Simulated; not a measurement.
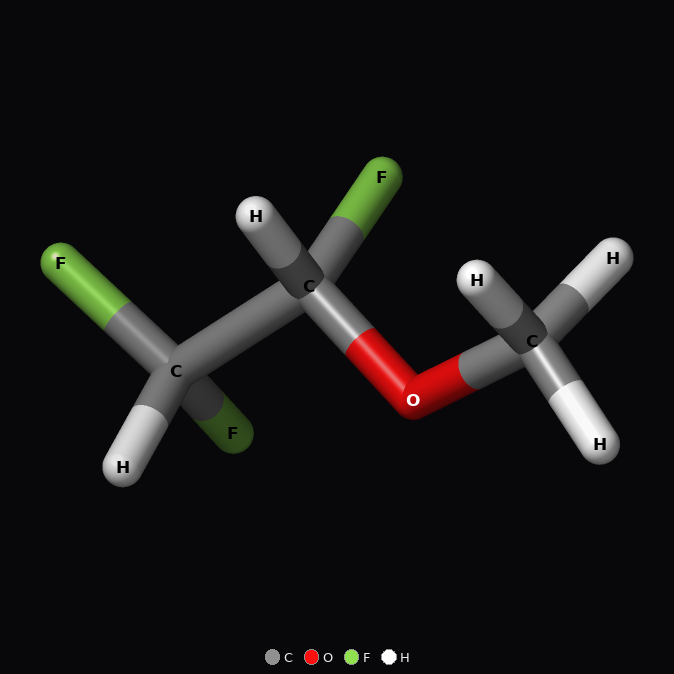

Computed geometry: PBE0-D4/def2-TZVP optimisation. Program: an electronic-structure code.

Tabulate dipole (D) at these levels: B3LYP-D4/def2-TZVPP; PBE-D4/def2-TZVPP; PBE0-D4/def2-TZVP; r2SCAN-D4/def2-TZVPP; ωB97M-V/def2-TZVPP.

```csv
level,dipole (D)
B3LYP-D4/def2-TZVPP,3.42
PBE-D4/def2-TZVPP,3.18
PBE0-D4/def2-TZVP,3.40
r2SCAN-D4/def2-TZVPP,3.30
ωB97M-V/def2-TZVPP,3.40
```

Run times: 5 timed runs behind this (inputs of 12 atoms) took 1.7 to 22 s of wall time each (median 3.5 s), on 8 threads of Arm Neoverse V2. The hosts were shared, so the times are rough. The program was a development build.
